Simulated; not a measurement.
CaMg₃F₈: dielectric-response calculation

The run: dielectric-response calculation of CaMg₃F₈ (12 atoms in the cell). Method and program: DFT, r2SCAN, plane waves, PAW, no spin polarisation.

The structure was built on a prototype by a generator; it need not be a known phase. The geometry comes from this level: r2SCAN. Figures and captions count atoms from 1; the log counts them from 0 in places.

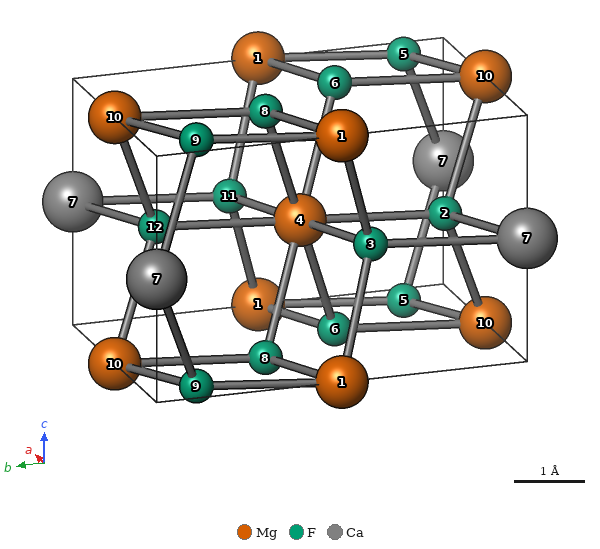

*The structure as given in the input (ball-and-stick view of the cell of the calculation, seen at an oblique angle; atoms are numbered from 1 in the order of the input).*

## The input
```yaml
crystal:
  lattice:
    - [3.5560717384, -5.0798673639, 0.0]
    - [3.5560717384, 5.0798673639, 0.0]
    - [0.0, 0.0, 3.5875610459]
  atoms:
    - { symbol: Mg, position: [0.0, 0.5, 0.0] }
    - { symbol: F, position: [0.3922888002, 0.133765722, 0.5] }
    - { symbol: F, position: [0.133765722, 0.3922888002, 0.5] }
    - { symbol: Mg, position: [0.5, 0.5, 0.5] }
    - { symbol: F, position: [0.8614757371, 0.1385242629, 0.0] }
    - { symbol: F, position: [0.6207223831, 0.3792776169, 0.0] }
    - { symbol: Ca, position: [0.0, 0.0, 0.5] }
    - { symbol: F, position: [0.3792776169, 0.6207223831, 0.0] }
    - { symbol: F, position: [0.1385242629, 0.8614757371, 0.0] }
    - { symbol: Mg, position: [0.5, 0.0, 0.0] }
    - { symbol: F, position: [0.866234278, 0.6077111998, 0.5] }
    - { symbol: F, position: [0.6077111998, 0.866234278, 0.5] }
kpoints:
  mp_grid: { grid: [4, 4, 6] }
hamiltonian:
  xc: r2scan
scf:
  occupations: { method: fixed }
dielectric: {}
```

Run on 1 × NVIDIA H100 80GB HBM3, 2 threads of AMD EPYC (Zen 3), 288 GiB of memory available, shared host.

## What the program printed
```
Engine: dft, x86_64-unknown-linux-gnu
Pseudopotentials: kind: paw
Pseudopotential: Mg, paw, valence charge 10, recommended cutoff 500 eV (meta_gga), Mg.paw
Pseudopotential: F, paw, valence charge 7, recommended cutoff 500 eV (meta_gga), F.paw
Pseudopotential: Ca, paw, valence charge 10, recommended cutoff 500 eV (meta_gga), Ca.paw
Functional definition: r2SCAN
  parameter k0 = 0.174
  parameter k1 = 0.065
  parameter a1 = 4.9479
  exchange = r2scan_x(k0 = k0, k1 = k1, a1 = a1)
  correlation = r2scan_c
Crystal: 12 atoms, lattice volume = 129.614 Å³
Basis set: ecut = 500 eV, 3327 PW (Γ), exchange–correlation on 192×192×108 points (64 copies of the dense FFT grid, shifted against one another)
Bands: 60, of which v1, the nominal top of the filled ones, is band 48 counted from 1 (47 counted from 0)
Symmetry: 8 space group operations
k-points: 52 of 96 (irreducible under 1 space group operation, time reversal used)
Non-local potential: Mg, projectors of the file, l = 0: 3, l = 1: 2, l = 2: 1
Non-local potential: F, projectors of the file, l = 0: 2, l = 1: 2, l = 2: 1
Non-local potential: Ca, projectors of the file, l = 0: 3, l = 1: 2, l = 2: 2
PAW form: soft (Blöchl's): semilocal exchange-correlation on the pseudo side does not see the compensation charge
PAW frozen core: Mg, regenerated for the run's functional (the file was generated under x = pbe(κ = 0.804, μ = 0.2195149727645171), c = pbe(β = 0.06672455060314922))
PAW frozen core: F, regenerated for the run's functional (the file was generated under x = pbe(κ = 0.804, μ = 0.2195149727645171), c = pbe(β = 0.06672455060314922))
PAW frozen core: Ca, regenerated for the run's functional (the file was generated under x = pbe(κ = 0.804, μ = 0.2195149727645171), c = pbe(β = 0.06672455060314922))
PAW one-centre angular grid: Mg, 302 points (default); XC on 224 Gauss nodes
PAW one-centre angular grid: F, 302 points (default); XC on 160 Gauss nodes
PAW one-centre angular grid: Ca, 302 points (default); XC on 160 Gauss nodes
Initial density: superposition of atomic densities (neutral atoms: chi_scale 0, normalization atom), corrected by the library's trained network
Initial wavefunctions: pseudopotential atomic-orbital guess
Functional: x = r2scan, c = r2scan; τ floored in thin density (d = 2e-4 eV/Å³)
SCF iter   1: F=—  HF=-14100.930140 eV  |F-HF|=—  |Δ(HF+E_count)|=         —  Δρ=1.02e-2  dr2=1.06e-1  dr2_τ=2.95e-1  ethr=1.77e-3  ⟨swp⟩=5.3  Hψ=14858  notcnv=0  defer=443
preconditioner: auto → Resta (q_TF=auto, 2.595 Å⁻¹)  ε∞=2.9  [insulator: Δε(μ)=7.379 eV  Ē_g=19.849 eV  n_scr=36 (ndim 8)  ℏωp=27.3 eV  f_vac=0.086  ε∞_Penn≈2.9]
SCF iter   2: F=—  HF=-14101.199334 eV  |F-HF|=—  |Δ(HF+E_count)|=   2.69e-1  Δρ=4.42e-3  dr2=1.38e-2  dr2_τ=2.14e-3  ethr=1.10e-4  ⟨swp⟩=3.2  Hψ=5775  notcnv=0  defer=516
SCF iter   3: F=—  HF=-14101.198102 eV  |F-HF|=—  |Δ(HF+E_count)|=   1.23e-3  Δρ=1.45e-3  dr2=1.81e-3  dr2_τ=2.02e-4  ethr=1.44e-5  ⟨swp⟩=3.3  Hψ=4883  notcnv=0  defer=520
SCF iter   4: F=—  HF=-14101.197627 eV  |F-HF|=—  |Δ(HF+E_count)|=   4.75e-4  Δρ=3.36e-4  dr2=7.70e-5  dr2_τ=1.30e-5  ethr=1.89e-6  ⟨swp⟩=2.8  Hψ=4451  notcnv=0  defer=520
SCF iter   5: F=—  HF=-14101.197629 eV  |F-HF|=—  |Δ(HF+E_count)|=   2.04e-6  Δρ=8.80e-5  dr2=6.31e-6  dr2_τ=9.33e-7  ethr=8.02e-8  ⟨swp⟩=2.0  Hψ=4614  notcnv=0  defer=500
SCF iter   6: F=—  HF=-14101.198061 eV  |F-HF|=—  |Δ(HF+E_count)|=   4.32e-4  Δρ=3.88e-5  dr2=1.05e-6  dr2_τ=1.44e-7  ethr=6.57e-9  ⟨swp⟩=2.0  Hψ=4937  notcnv=0  defer=455
SCF iter   7: F=—  HF=-14101.198061 eV  |F-HF|=—  |Δ(HF+E_count)|=   9.21e-8  Δρ=6.06e-6  dr2=3.57e-8  dr2_τ=4.22e-9  ethr=1.09e-9  ⟨swp⟩=2.0  Hψ=4415  notcnv=0  defer=454
SCF iter   8: F=—  HF=-14101.198061 eV  |F-HF|=—  |Δ(HF+E_count)|=   1.20e-8  Δρ=1.25e-6  dr2=1.60e-9  dr2_τ=2.07e-10  ethr=3.72e-11  ⟨swp⟩=2.0  Hψ=5382  notcnv=0  defer=454
SCF iter   9: F=—  HF=-14101.198061 eV  |F-HF|=—  |Δ(HF+E_count)|=   1.05e-9  Δρ=6.70e-7  dr2=3.35e-10  dr2_τ=3.26e-11  ethr=1.67e-12  ⟨swp⟩=2.0  Hψ=4745  notcnv=0  defer=454
SCF iter  10: F=-14101.198061 eV  HF=-14101.198061 eV  |F-HF|=9.09e-12  |Δ(HF+E_count)|=  4.73e-11  Δρ=1.70e-7  dr2=2.93e-11  dr2_τ=2.62e-12  ethr=1.00e-12  ⟨swp⟩=13.7  Hψ=15663  notcnv=0
SCF 1 converged in 10 iterations: F = -14101.198061 eV  dr2 = 2.93e-11
  greatest PAW one-centre occupation: 1.000 electrons in one spin orbital (limit 2), on the Mg atom at site 3 (counted from 0), in its partial waves of l = 0
```

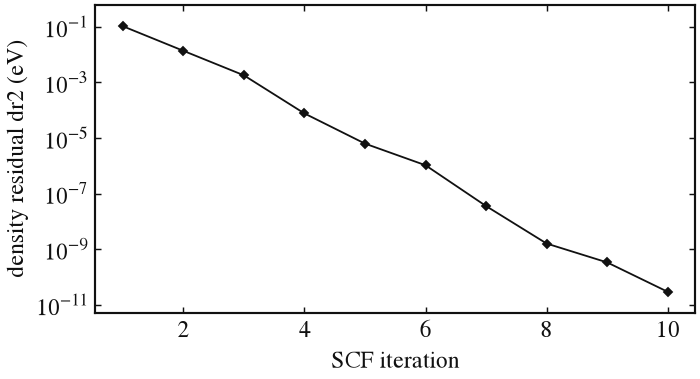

*Convergence of the self-consistent field: density residual dr2 against the SCF iteration.*

The residual falls at every step.

```
the response reads at least the filled bands of the reference SCF and the lowest empty band at each k-point, and that SCF's band table does not vouch for those bands. The notice of the band table in this run's record says why
NSCF: frozen V_eff on 1 k-points
NSCF: frozen V_eff on 1 k-points
DFPT response loops at Γ: preconditioner auto → none (the input reference at scf.mixing.eps_inf says where Resta's filter doesn't serve); β = 0.50; Broyden in place of MSR1
SCF converged after 10 iterations
Free energy (F): -14101.198061 eV
Harris-Foulkes:  -14101.198061 eV  (|F-HF|=9.09e-12)
Internal energy: -14101.198061 eV  (E = F + TS)
E sigma→0 (E₀):  -14101.198061 eV
Fermi energy:    3.556852 eV
--- Per-component energies (eV) ---
  E_band       = -1433.472224
  E_kinetic    = 2189.166417
  E_local      = -9262.420019  (includes V_loc(G=0)·N_el)
  E_nonlocal   = 931.511072
  E_hartree    = 3313.860984
  E_xc         = -861.125138
  E_vxc        = -1254.356416  (∫ρ·V_xc dr)
  E_paw        = -3380.886202  (= ΣΔE_a)
  E_vpaw       = -753.207210  (= ΣTr[D̂ρ^β])
  E_aug_tail   = 0.008549  (compensation charges beyond the density's cutoff)
  E_vtau       = 88.103446  (kinetic-family band-sum trace: ∫τ·v_τ [+ j·A + Jᵃ·Aᵃ] dr)
  E_ewald      = -7030.763303
  E_core_change = -0.550422  (= ΣΔE_core)
  E_smearing   = -0.000000  (= −TS)
  E_closure    = 0.000000  (closes the sum)
  Σ components = -14101.198061   (vs F -14101.198061, Δ=0.00e0)
--- Band table (eV; the first three rows and the last of 52) ---
  k-point 0: bands = ["-70.9687", "-70.9685", "-70.6101", "-36.0909", "-36.0870", "-36.0686", "-36.0683", "-36.0676", "-36.0602", "-35.7327", "-35.7090", "-35.7075", "-33.8552", "-18.7758", "-18.6532", "-18.1089", "-18.0505", "-18.0258", "-17.8919", "-17.3655", "-16.9586", "-14.0418", "-13.7946", "-13.6459", "-0.6959", "0.3863", "0.4097", "0.4356", "0.6853", "0.6927", "1.0063", "1.2006", "1.2696", "1.4755", "1.4784", "1.4843", "1.6052", "1.6314", "1.7329", "1.8016", "1.9101", "2.0020", "2.8780", "2.9184", "2.9589", "3.1038", "3.2545", "3.5569", "10.7459", "12.6965", "13.7525", "14.6677", "14.8933", "14.9935", "15.4939", "15.5420", "16.1245", "16.6511", "16.8407", "17.2988"]
  k-point 1: bands = ["-70.9687", "-70.9685", "-70.6100", "-36.0906", "-36.0866", "-36.0707", "-36.0702", "-36.0674", "-36.0600", "-35.7326", "-35.7095", "-35.7086", "-33.8484", "-18.7552", "-18.5882", "-18.1538", "-18.0448", "-18.0102", "-17.8672", "-17.4079", "-17.0198", "-13.9666", "-13.7901", "-13.7169", "-0.5655", "0.2072", "0.3888", "0.3917", "0.5744", "0.5851", "0.7138", "0.9355", "1.0372", "1.0508", "1.3089", "1.3162", "1.8364", "1.9001", "2.1770", "2.1918", "2.2177", "2.2859", "2.8324", "2.8715", "2.9123", "3.0318", "3.1608", "3.5122", "11.3338", "12.9144", "13.2763", "14.7698", "14.8958", "14.9831", "15.5858", "16.1515", "16.3039", "16.8031", "17.2230", "17.4067"]
  k-point 2: bands = ["-70.9686", "-70.9684", "-70.6099", "-36.0899", "-36.0859", "-36.0747", "-36.0742", "-36.0670", "-36.0597", "-35.7325", "-35.7135", "-35.7078", "-33.8348", "-18.7474", "-18.4400", "-18.1869", "-18.0334", "-17.9788", "-17.8120", "-17.5075", "-17.1644", "-13.8598", "-13.8244", "-13.7809", "-0.3043", "-0.2948", "-0.0969", "0.2518", "0.2618", "0.4342", "0.8306", "0.9124", "1.0510", "1.2557", "1.3762", "1.3861", "1.6269", "1.8665", "1.9440", "2.1778", "2.2340", "2.2553", "2.9928", "3.1313", "3.1837", "3.2042", "3.2582", "3.3961", "12.7313", "12.7474", "13.3757", "14.6662", "14.8781", "14.9349", "16.4453", "16.5836", "16.7810", "16.7942", "17.1758", "17.6370"]
  k-point 51: bands = ["-70.9685", "-70.9683", "-70.6099", "-36.0897", "-36.0855", "-36.0767", "-36.0763", "-36.0668", "-36.0596", "-35.7323", "-35.7154", "-35.7074", "-33.8279", "-18.7220", "-18.3997", "-18.2872", "-18.0692", "-17.8807", "-17.6696", "-17.5637", "-17.2629", "-13.9391", "-13.8041", "-13.7524", "-0.9463", "-0.5110", "0.1697", "0.4169", "0.4977", "0.6414", "0.8537", "1.1318", "1.2826", "1.3486", "1.3582", "1.4999", "1.5033", "1.5119", "1.6274", "1.7957", "2.0045", "2.1170", "2.9930", "3.1816", "3.2032", "3.3151", "3.5497", "3.5536", "12.3378", "13.6693", "14.6353", "14.8513", "15.0898", "15.2007", "15.4898", "16.1072", "16.3571", "17.0284", "17.0430", "17.2184"]
--- Dielectric response (ions clamped): 3 representative field directions + reference, on 52 of 96 k-points (Σ response iterations 25) ---
  k mesh reduced under 1 symmetry operation, with k and −k counted as one. Each operation leaves every solved perturbation unchanged. A smaller set is not considered because the run solves the response to a homogeneous field
  ε∞ (high-frequency dielectric tensor):
        2.116128     0.000000     0.000000
        0.000000     2.120275     0.000000
        0.000000     0.000000     2.109042
  Born effective charges Z* (e; rows j = field, columns β = displacement):
    site 0:
         2.13763    0.00556    0.00000
         0.01389    2.16856    0.00000
         0.00000    0.00000    2.13944
    site 1:
        -1.11774    0.05445    0.00000
         0.05187   -1.09386    0.00000
         0.00000    0.00000   -1.06464
    site 2:
        -1.11774   -0.05445    0.00000
        -0.05187   -1.09386    0.00000
         0.00000    0.00000   -1.06464
    site 3:
         2.12674   -0.00000    0.00000
        -0.00000    2.09744    0.00000
         0.00000    0.00000    2.12264
    site 4:
        -1.05182   -0.00000    0.00000
        -0.00000   -1.12293    0.00000
         0.00000    0.00000   -1.15247
    site 5:
        -1.08142   -0.00000    0.00000
        -0.00000   -1.07506    0.00000
         0.00000    0.00000   -1.06383
    site 6:
         2.33541   -0.00000    0.00000
        -0.00000    2.33683    0.00000
         0.00000    0.00000    2.28963
    site 7:
        -1.08142   -0.00000    0.00000
        -0.00000   -1.07506    0.00000
         0.00000    0.00000   -1.06383
    site 8:
        -1.05182   -0.00000    0.00000
        -0.00000   -1.12293    0.00000
         0.00000    0.00000   -1.15247
    site 9:
         2.13763   -0.00556    0.00000
        -0.01389    2.16856    0.00000
         0.00000    0.00000    2.13944
    site 10:
        -1.11774   -0.05445    0.00000
        -0.05187   -1.09386    0.00000
         0.00000    0.00000   -1.06464
    site 11:
        -1.11774    0.05445    0.00000
         0.05187   -1.09386    0.00000
         0.00000    0.00000   -1.06464
  Z* charge neutrality: 1.491e-3 e pre-enforcement
  k-mesh period / interband length: 21.5 Å / 0.86 Å = 25.01 at k = (0.0000, 0.0000, 0.0000), direct gap 7.189 eV — 14 or more, which is no proof of convergence
```

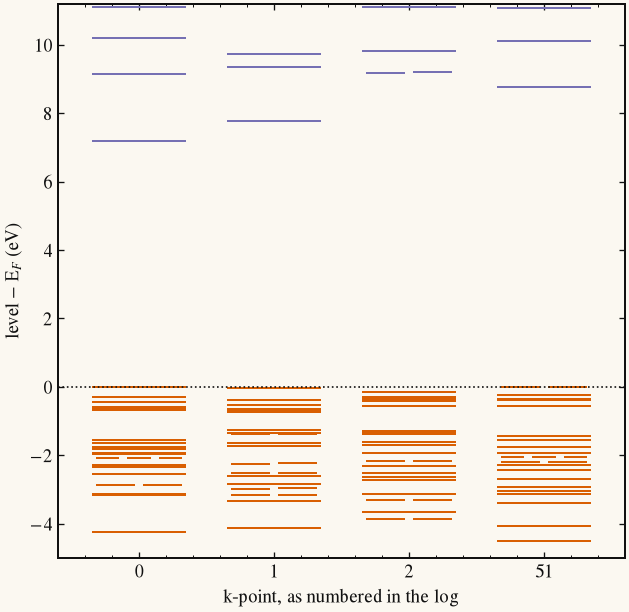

*Kohn–Sham levels near the Fermi level (dotted) at the few k-points that the log prints; levels within 0.02 eV of each other stand side by side.*

Among these points the highest filled and lowest empty levels are 7.19 eV apart, which is the gap on the mesh.

## Summary

| quantity | value |
| --- | --- |
| outcome | converged |
| space group (tolerance 0.01 Å) | Cmmm (65) |
| electrons treated | 96 |
| free energy | −14101.1981 eV |
| Fermi energy | 3.557 eV |
| gap on the k-point mesh | 7.19 eV |
| ε∞ (xx, yy, zz) | 2.12, 2.12, 2.11 |
| Born charges (mean of the diagonal) | Ca7 (2.32 e); Mg1, Mg10 (2.15 e); Mg4 (2.12 e); F5, F9 (−1.11 e); F2, F3, F11, F12 (−1.09 e); F6, F8 (−1.07 e) |
| wall time | 31 s (CPU time 57 s) |
| peak memory | 3.2 GiB |
